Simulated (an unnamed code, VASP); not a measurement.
# Cross-check of SnSe2 between VASP and the unnamed code

One calculation is typed for both programs; each brings its own data sets. How far apart do they land? The cell is generated by rule, not measured, and may not be a known phase. The cell is taken from a series of VASP runs on this material, whose earlier steps may have relaxed, scaled or displaced it; both programs get it as it stands. Valence electrons are named where the data sets of a main pair hold unlike numbers.

Method: plane waves, with VASP 6.6.1 beside it; band structure at PBE and band structure at PBE, spin-orbit coupling, in the unnamed code.

The structure was built from a prototype and need not be the compound's stable phase.

## Step 1: Starting point

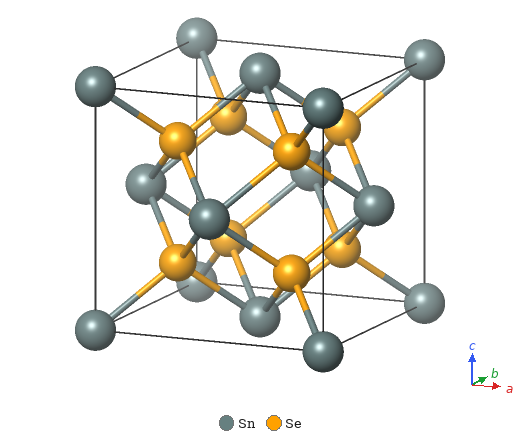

The cell as given, slightly off an axis (tin teal, selenium orange). This picture shows the conventional cell, with its axes. Some periodic images of atoms are drawn too.

Coordinates:

```cif
data_structure
_symmetry_space_group_name_H-M 'P 1'
_symmetry_Int_Tables_number 1
_cell_length_a 4.9761
_cell_length_b 4.9761
_cell_length_c 4.9761
_cell_angle_alpha 60.000
_cell_angle_beta 60.000
_cell_angle_gamma 60.000
_cell_volume 87.12
loop_
_atom_site_label
_atom_site_type_symbol
_atom_site_fract_x
_atom_site_fract_y
_atom_site_fract_z
_atom_site_occupancy
Sn1 Sn 0.00000 0.00000 0.00000 1
Se2 Se 0.25000 0.25000 0.25000 1
Se3 Se 0.75000 0.75000 0.75000 1
```

## Step 2: VASP: band structure, PBE

With cell and atoms fixed, the geometry can't cause a difference; cores, projectors, grids and the points listed under the comparison can.

Lines of VASP's logs that name or quote its potential files are left out.

INCAR reads:

```
SYSTEM = SnSe2
PREC = Accurate
ENCUT = 400
EDIFF = 1E-06
NELM = 100
ISMEAR = 0
SIGMA = 0.02
LREAL = .FALSE.
ALGO = Normal
GGA = PE
NBANDS = 26
LORBIT = 11
LWAVE = .FALSE.
LCHARG = .FALSE.
KPAR = 4
ISIF = 2
```

POSCAR reads:

```
SnSe2
1.0
    0.0000000000      3.5186000000      3.5186000000
    3.5186000000      0.0000000000      3.5186000000
    3.5186000000      3.5186000000      0.0000000000
Sn Se
1 2
Direct
    0.0000000000      0.0000000000      0.0000000000
    0.2500000000      0.2500000000      0.2500000000
    0.7500000000      0.7500000000      0.7500000000
```

KPOINTS reads:

```
Automatic mesh
0
Gamma
10 10 10
0 0 0
```

KPOINTS_OPT reads:

```
Line mode
24
Line-mode
Reciprocal
  0.00000000   0.00000000   0.00000000 GAMMA
  0.50000000   0.00000000   0.50000000 X

  0.50000000   0.00000000   0.50000000 X
  0.50000000   0.25000000   0.75000000 W

  0.50000000   0.25000000   0.75000000 W
  0.37500000   0.37500000   0.75000000 K

  0.37500000   0.37500000   0.75000000 K
  0.00000000   0.00000000   0.00000000 GAMMA

  0.00000000   0.00000000   0.00000000 GAMMA
  0.50000000   0.50000000   0.50000000 L

  0.50000000   0.50000000   0.50000000 L
  0.62500000   0.25000000   0.62500000 U

  0.62500000   0.25000000   0.62500000 U
  0.50000000   0.25000000   0.75000000 W

  0.50000000   0.25000000   0.75000000 W
  0.50000000   0.50000000   0.50000000 L

  0.50000000   0.50000000   0.50000000 L
  0.37500000   0.37500000   0.75000000 K

  0.62500000   0.25000000   0.62500000 U
  0.50000000   0.00000000   0.50000000 X
```

Potentials, in the order of the species: Sn_d and Se (PBE family, release 64).

Run with:

```sh
$ mpirun -np 4 vasp_std
```

Numbers of over 12 decimals in the logs are rounded to 6 here.

The program printed:

```text
[banner, memory and clock lines left out]
running    4 mpi-ranks, on    1 nodes
 distrk:  each k-point on    1 cores,    4 groups
 distr:  one band on    1 cores,    1 groups

 POSCAR found type information on POSCAR SnSe
 POSCAR found :  2 types and       3 ions
 LDA part: xc-table for (Slater+PW92), standard interpolation
 POSCAR, INCAR and KPOINTS ok, starting setup
 FFT: planning ... GRIDC
 FFT: planning ... GRID_SOFT
 FFT: planning ... GRID
 WAVECAR not read
 entering main loop
       N       E                     dE             d eps       ncg     rms          rms(c)
DAV:   1     0.180594815180E+03    0.18059E+03   -0.99498E+03  2538   0.908E+02
DAV:   2     0.111141161894E+02   -0.16948E+03   -0.15963E+03  2628   0.283E+02
DAV:   3    -0.999953189860E+01   -0.21114E+02   -0.20759E+02  3034   0.859E+01
DAV:   4    -0.106767842116E+02   -0.67725E+00   -0.67543E+00  2856   0.166E+01
DAV:   5    -0.106930611242E+02   -0.16277E-01   -0.16275E-01  3454   0.261E+00    0.331E+00
DAV:   6    -0.105255374101E+02    0.16752E+00   -0.40087E-01  3282   0.378E+00    0.196E+00
DAV:   7    -0.105261849818E+02   -0.64757E-03   -0.54723E-02  3010   0.935E-01    0.919E-01
DAV:   8    -0.105277350874E+02   -0.15501E-02   -0.46816E-03  2678   0.520E-01    0.796E-02
DAV:   9    -0.105279541323E+02   -0.21904E-03   -0.34787E-04  2854   0.138E-01    0.510E-02
DAV:  10    -0.105281365122E+02   -0.18238E-03   -0.22348E-04  2600   0.720E-02    0.781E-03
DAV:  11    -0.105281453297E+02   -0.88174E-05   -0.18645E-05  2838   0.381E-02    0.387E-03
DAV:  12    -0.105281493972E+02   -0.40675E-05   -0.59194E-06  2602   0.927E-03    0.247E-03
DAV:  13    -0.105281497975E+02   -0.40029E-06   -0.67525E-07  2284   0.372E-03
   1 F= -.10528150E+02 E0= -.10527862E+02  d E =-.574610E-03
 Start KPOINTS_OPT (optional k-point list driver)
k-point batch [1-47\240]
       N       E                     dE             ncg
DAV:   1    -0.420865561433E+03   -0.24446E+05     2562
DAV:   2    -0.846247571065E+04   -0.80416E+04     2638
DAV:   3    -0.946718739937E+04   -0.10047E+04     3026
DAV:   4    -0.950009646719E+04   -0.32909E+02     2796
DAV:   5    -0.950088694928E+04   -0.79048E+00     3318
DAV:   6    -0.950090924559E+04   -0.22296E-01     3002
DAV:   7    -0.950091027503E+04   -0.10294E-02     3594
DAV:   8    -0.950091027998E+04   -0.49501E-05     2364
DAV:   9    -0.950091028021E+04   -0.23372E-06     1884
[...]
k-point batch [236-240\240]
       N       E                     dE             ncg
DAV:   1     0.266703150685E+05   -0.35230E+04      276
DAV:   2     0.258613756703E+05   -0.80894E+03      284
DAV:   3     0.257605122234E+05   -0.10086E+03      326
DAV:   4     0.257571514923E+05   -0.33607E+01      286
DAV:   5     0.257570700525E+05   -0.81440E-01      326
DAV:   6     0.257570670642E+05   -0.29883E-02      298
DAV:   7     0.257570670019E+05   -0.62263E-04      358
DAV:   8     0.257570670013E+05   -0.61458E-06      244
```

From OUTCAR (step 2):

```text
ion  position               nearest neighbor table
   1  0.000  0.000  0.000-   3 3.05   3 3.05   3 3.05   2 3.05   3 3.05   2 3.05   2 3.05   2 3.05

  LATTYP: Found a face centered cubic cell.
 ALAT       =     7.0372000000

 Subroutine GETGRP returns: Found 48 space group operations
 (whereof 48 operations were pure point group operations)

The static configuration has the point symmetry O_h .

 Found     47 irreducible k-points:

   k-points           NKPTS =     47   k-points in BZ     NKDIM =     47   number of bands    NBANDS=     26

   dimension x,y,z NGX =    32 NGY =   32 NGZ =   32
   dimension x,y,z NGXF=    64 NGYF=   64 NGZF=   64

   ENCUT  =  400.0 eV  29.40 Ry    5.42 a.u.   8.11  8.11  8.11*2*pi/ulx,y,z

   NELECT =      26.0000    total number of electrons

 k-points in reciprocal lattice and weights: Automatic mesh
   0.00000000  0.00000000  0.00000000       0.001
   0.10000000  0.00000000  0.00000000       0.008
   0.20000000  0.00000000  0.00000000       0.008
   0.30000000  0.00000000  0.00000000       0.008
   0.40000000  0.00000000  0.00000000       0.008
   0.50000000  0.00000000  0.00000000       0.004
   0.10000000  0.10000000  0.00000000       0.006
   0.20000000  0.10000000  0.00000000       0.024
   0.30000000  0.10000000  0.00000000       0.024
[...]
-0.30000000  0.40000000  0.20000000       0.024
  -0.30000000  0.50000000  0.20000000       0.012

 average (electrostatic) potential at core
       1-103.4424       2 -54.6077       3 -54.6077

 E-fermi :   3.4994

 k-point     1 :       0.0000    0.0000    0.0000
  band No.  band energies     occupation
    ...
     10       1.0320      2.00000
     11       1.0320      2.00000
     12       2.2797      2.00000
     13       2.2797      2.00000
     14       2.2797      2.00000
     15       5.6441      0.00000
     16       5.6441      0.00000
     17       5.6441      0.00000
     18       9.6799      0.00000
     19       9.6799      0.00000
    ...

 k-point     2 :       0.1000    0.0000    0.0000
  band No.  band energies     occupation
    ...
     10       0.9943      2.00000
     11       0.9943      2.00000
     12       2.2417      2.00000
     13       2.2417      2.00000
     14       2.7761      2.00000
     15       5.6902      0.00000
     16       5.7520      0.00000
     17       5.7520      0.00000
     18       9.8955      0.00000
     19       9.8955      0.00000
    ...

 k-point     3 :       0.2000    0.0000    0.0000
  band No.  band energies     occupation
    ...
      9       0.8311      2.00000
     10       0.9098      2.00000
     11       0.9098      2.00000
     12       2.1251      2.00000
     13       2.1251      2.00000
     14       3.5292      0.03494
     15       6.0455      0.00000
     16       6.0834      0.00000
     17       6.0834      0.00000
     18      10.4712      0.00000
    ...

  Total       -1.4471254     -1.4471254     -1.4471254      0.0000000     -0.0000000     -0.0000000
  in kB      -26.6119728    -26.6119728    -26.6119728      0.0000000     -0.0000000     -0.0000000
  external PRESSURE =     -26.6119728 kB  Pullay stress =       0.0000000 kB

  energy-cutoff  :      400.00
  volume of cell :       87.12
      direct lattice vectors                 reciprocal lattice vectors
     0.000000000  3.518600000  3.518600000    -0.142101972  0.142101972  0.142101972
     3.518600000  0.000000000  3.518600000     0.142101972 -0.142101972  0.142101972
     3.518600000  3.518600000  0.000000000     0.142101972  0.142101972 -0.142101972

 POSITION                                       TOTAL-FORCE (eV/Angst)
 -----------------------------------------------------------------------------------
      0.00000      0.00000      0.00000         0.000000     -0.000000      0.000000
      1.75930      1.75930      1.75930        -0.000000     -0.000000     -0.000000
      5.27790      5.27790      5.27790         0.000000      0.000000      0.000000
 -----------------------------------------------------------------------------------
    total drift:                                0.000000     -0.000000      0.000000

  FREE ENERGIE OF THE ION-ELECTRON SYSTEM (eV)
  ---------------------------------------------------
  free  energy   TOTEN  =       -10.5281497975 eV

  energy  without entropy=      -10.5275751872  energy(sigma->0) =      -10.52786249

 total charge
# of ion       s       p       d       tot
------------------------------------------
    1        1.291   0.683  10.004  11.977
    2        1.500   2.181   0.020   3.701
    3        1.500   2.181   0.020   3.701
--------------------------------------------------
tot          4.291   5.044  10.043  19.379

[... 3 further parts left out ...]
```

The run ends at a pressure of -2.66 GPa.

## Step 3: unnamed code: band structure, PBE

The unnamed code runs on its default PAW (the set named soft_2) files.

The same cell, functional, mesh and smearing now go to the unnamed code, which takes its cutoff from its data sets.

input.yaml reads:

```yaml
crystal:
  lattice:
    - [0.0, 3.5186, 3.5186]
    - [3.5186, 0.0, 3.5186]
    - [3.5186, 3.5186, 0.0]
  atoms:
    - { symbol: Sn, position: [0.0, 0.0, 0.0] }
    - { symbol: Se, position: [0.25, 0.25, 0.25] }
    - { symbol: Se, position: [0.75, 0.75, 0.75] }
hamiltonian:
  xc: pbe
  pseudopotentials: { kind: paw }
kpoints:
  mp_grid: { grid: [10, 10, 10] }
  band_path:
    path:
      - [0.0, 0.0, 0.0]
      - [0.17391, 0.0, 0.17391]
      - [0.34783, 0.0, 0.34783]
      - [0.5, 0.0, 0.5]
      - [0.5, 0.08696, 0.58696]
      - [0.5, 0.18478, 0.68478]
      - [0.49457, 0.25543, 0.75]
      - [0.45109, 0.29891, 0.75]
      - [0.40761, 0.34239, 0.75]
      - [0.34239, 0.34239, 0.68478]
      - [0.21196, 0.21196, 0.42391]
      - [0.08152, 0.08152, 0.16304]
      - [0.04348, 0.04348, 0.04348]
      - [0.23913, 0.23913, 0.23913]
      - [0.41304, 0.41304, 0.41304]
      - [0.5163, 0.46739, 0.5163]
      - [0.55978, 0.38043, 0.55978]
      - [0.6087, 0.28261, 0.6087]
      - [0.60326, 0.25, 0.64674]
      - [0.55978, 0.25, 0.69022]
      - [0.5163, 0.25, 0.7337]
      - [0.5, 0.30435, 0.69565]
      - [0.5, 0.3913, 0.6087]
      - [0.5, 0.47826, 0.52174]
      - [0.47283, 0.47283, 0.55435]
      - [0.42391, 0.42391, 0.65217]
      - [0.38043, 0.38043, 0.73913]
      - [0.59239, 0.18478, 0.59239]
      - [0.54891, 0.09783, 0.54891]
      - [0.5, 0.0, 0.5]
    npoints: 1
scf:
  occupations: { method: gaussian, width: 0.02 }
  n_extra_bands: 7
output:
  forces: true
  stress: true
  eigenvalues: true
  write_density: true
  write_potential: true
  elf: true
  volumetric_format: npy
```

Run with:

```sh
$ dft run input.yaml --threads 2 --pin off --max-ram 4608MiB --backend cpu --events-out ev --progress --plain --runs-dir out
```

The program printed:

```text
scf.n_extra_bands = 7 over 23 filled bands (N_el = 46.0): the run solves 30 bands
Engine: dft, aarch64-unknown-linux-gnu
Pseudopotentials: kind: paw
Pseudopotential: Sn, paw, valence charge 14, recommended cutoff 420 eV (normal), Sn.paw
Pseudopotential: Se, paw, valence charge 16, recommended cutoff 420 eV (normal), Se.paw
Functional definition: PBE
  parameter kappa = 0.804
  parameter beta = 0.066725
  exchange = pbe_x(kappa = kappa, mu = beta*pi^2/3)
  correlation = pbe_c(beta = beta)
Crystal: 3 atoms, lattice volume = 87.124 Å³
Basis set: ecut = 420 eV, 1687 PW (Γ), exchange–correlation on 72×72×72 points (8 copies of the dense FFT grid, shifted against one another)
Bands: 30, of which v1, the nominal top of the filled ones, is band 23 counted from 1 (22 counted from 0)
Symmetry: 48 space group operations
Space group: Fm-3m (ITA 225), of the structure as read, at distance tolerance 4.4e-5 Å
k-points: 47 of 1000
Non-local potential: Sn, projectors of the file, l = 0: 2, l = 1: 2, l = 2: 2, l = 3: 2
Non-local potential: Se, projectors of the file, l = 0: 2, l = 1: 2, l = 2: 3, l = 3: 1
PAW form: soft (Blöchl's): semilocal exchange-correlation on the pseudo side does not see the compensation charge
PAW one-centre angular grid: Sn, 590 points (default); XC on 64 Gauss nodes
PAW one-centre angular grid: Se, 590 points (default); XC on 64 Gauss nodes
Initial density: superposition of atomic densities (neutral atoms: chi_scale 0, normalization atom), corrected by the library's trained network
Initial wavefunctions: pseudopotential atomic-orbital guess
Functional: x = pbe(κ = 0.804, μ = 0.219515), c = pbe(β = 0.066725)
SCF iter   1: F=—  HF=-16962.045631 eV  |F-HF|=—  |Δ(HF+E_count)|=         —  Δρ=1.24e-3  dr2=1.99e-3  ethr=1.77e-3  ⟨swp⟩=6.5  Hψ=6266  notcnv=0
preconditioner: auto → LDOS  [insulator: Δε(μ)=0.039 eV  Ē_g=16.329 eV  σ=0.020 eV  W_gap=0.82  n_scr=14 (ndim 8)  ℏωp=20.3 eV  f_vac=0.096  D(μ)=2.98/eV (n_scr^D=14)  ε∞_Penn≈2.5  β→1.0]
SCF iter   2: F=—  HF=-16962.044980 eV  |F-HF|=—  |Δ(HF+E_count)|=   6.51e-4  Δρ=3.66e-4  dr2=1.63e-4  ethr=4.32e-6  ⟨swp⟩=2.0  Hψ=3084  notcnv=0  defer=109
SCF iter   3: F=—  HF=-16962.044896 eV  |F-HF|=—  |Δ(HF+E_count)|=   8.30e-5  Δρ=2.82e-4  dr2=4.04e-5  ethr=3.54e-7  ⟨swp⟩=2.0  Hψ=2577  notcnv=0  defer=109
SCF iter   4: F=—  HF=-16962.044865 eV  |F-HF|=—  |Δ(HF+E_count)|=   3.15e-5  Δρ=7.70e-5  dr2=2.99e-6  ethr=8.78e-8  ⟨swp⟩=2.0  Hψ=2382  notcnv=0  defer=109
SCF iter   5: F=—  HF=-16962.044864 eV  |F-HF|=—  |Δ(HF+E_count)|=   1.19e-6  Δρ=1.18e-5  dr2=2.18e-7  ethr=6.50e-9  ⟨swp⟩=2.0  Hψ=1852  notcnv=0  defer=109
SCF iter   6: F=-16962.044864 eV  HF=-16962.044864 eV  |F-HF|=5.53e-9  |Δ(HF+E_count)|=   1.95e-7  Δρ=3.43e-6  dr2=4.58e-9  ethr=2.17e-10  ⟨swp⟩=12.6  Hψ=11344  notcnv=0
SCF 1 converged in 6 iterations: F = -16962.044864 eV  dr2 = 4.58e-9
  Residual-converged pass: ⟨swp⟩=1.0  Hψ=1599  notcnv=0  max |occ|·‖R‖ = 7.1e-9 eV (tolerance 1.0e-8 eV)  dr2=4.58e-9  dr2_onsite=6.87e-9  max |Δocc| = 5.2e-11
  greatest PAW one-centre occupation: 1.000 electrons in one spin orbital (limit 2), on the Se atom at site 2 (counted from 0), in its partial waves of l = 2
NSCF: frozen V_eff on 30 k-points
SCF converged after 6 iterations
Free energy (F): -16962.044864 eV
Harris-Foulkes:  -16962.044864 eV  (|F-HF|=5.53e-9)
Internal energy: -16962.044286 eV  (E = F + TS)
E sigma→0 (E₀):  -16962.044575 eV
Entropy (-TS):   -0.000578 eV (-0.193 meV/atom)
Fermi energy:    7.004357 eV
--- Per-component energies (eV) ---
  E_band       = -919.867192
  E_kinetic    = 417.760355
  E_local      = -6057.002336  (includes V_loc(G=0)·N_el)
  E_nonlocal   = -1222.866839
  E_hartree    = 3073.932626
  E_xc         = -588.402968
  E_vxc        = -288.702724  (∫ρ·V_xc dr)
  E_paw        = -7958.391833  (= ΣΔE_a)
  E_vpaw       = 83.084598  (= ΣTr[D̂ρ^β])
  E_aug_tail   = -0.001178  (compensation charges beyond the density's cutoff)
  E_ewald      = -4627.072113
  E_smearing   = -0.000578  (= −TS)
  E_closure    = 0.000000  (closes the sum)
  Σ components = -16962.044864   (vs F -16962.044864, Δ=0.00e0)
--- Forces (eV/Å), atoms counted from 1 ---
  atom   1  Sn     0.00000000    -0.00000000    -0.00000000
  atom   2  Se    -0.00000000    -0.00000000    -0.00000000
  atom   3  Se     0.00000000     0.00000000    -0.00000000
  max |Σ_I F_I| component: 1.85e-17 eV/Å
--- Stress (GPa, compression-positive) ---
       -2.643680      -0.000000       0.000000
       -0.000000      -2.643680       0.000000
       -0.000000      -0.000000      -2.643680
  P = ⅓ Tr σ = -2.6437 GPa (-26.437 kbar)
--- Band table (eV; the first three rows and the last of 47) ---
  k-point 0: bands = [... 19 lower, 4.5371, 4.5371, 5.7844, 5.7844, 5.7844, 9.1515, 9.1515, 9.1515, ... 3 higher]
  k-point 1: bands = [... 19 lower, 4.4994, 4.4994, 5.7464, 5.7464, 6.2809, 9.1974, 9.2594, 9.2594, ... 3 higher]
  k-point 2: bands = [... 19 lower, 4.4150, 4.4150, 5.6299, 5.6299, 7.0340, 9.5523, 9.5908, 9.5908, ... 3 higher]
  k-point 46: bands = [... 19 lower, 4.0112, 5.1387, 6.6059, 7.3178, 7.4644, 10.7158, 10.8714, 11.5096, ... 3 higher]
```

The job ended after 11 s (2 threads of Arm Neoverse N1, shared host; peak memory 0.42 GiB).

In the SCF lines HF is the Harris–Foulkes energy and dr2 the Hartree energy of the density residual, in eV; the loop may stop once dr2 is under the threshold and the program's other checks hold. Hψ counts applications of the Hamiltonian.

## Step 4: Side by side

Known differences besides the potentials themselves: the data sets hold 46 valence electrons in the unnamed code (on its default PAW (the set named soft_2) files) and 26 in VASP; the cutoff is 420 eV in the unnamed code and 400 eV in VASP; VASP leaves aspherical gradient terms in its spheres out (LASPH is not set), the unnamed code keeps them. Total energies have different zeros and are not compared.

Both answers:

```csv
quantity,unnamed code,VASP,difference
pressure (GPa),-2.64,-2.66,+0.02
```

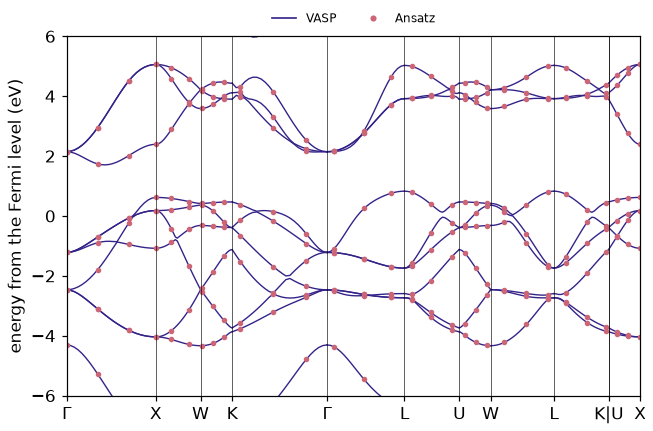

Bands from VASP (lines) and levels from the unnamed code (dots). Dots without a line are higher empty bands that the VASP plot leaves out.

Levels from 3 eV below to 2 eV above the Fermi level differ by 1 meV r.m.s. and 2 meV at most; each VASP level is matched to the nearest of the unnamed code, which flatters the figure a little. The unnamed code's pressure holds a Pulay correction of 0.02 GPa; VASP's holds none.

## Step 5: What the set-up changes

Further runs change the set-up of one program: the unnamed code's method, potentials or start, or VASP's data sets, cutoff or form of LDA. The table gives that difference for each run.

```csv
run,pressure (GPa)
as above,0.018
The unnamed code's all-electron LAPW method,0.012
```

The further unnamed-code run took 33 s on 2 threads of Arm Neoverse N1, shared host.

(Continued in part 2 of 2.)

[Lines on the potential files, build, host, timing and source positions are cut from VASP's logs without a mark.]

[Logs are printed without paths, hosts, clocks, repeated set-up lines and the standing remarks that a program may print on its own settings, such as how far it seeks lower states.]

[Hosts, paths, dates, database ids (printed as entryN), source tags and the programs' standing remarks are cut or masked in the printed files.]
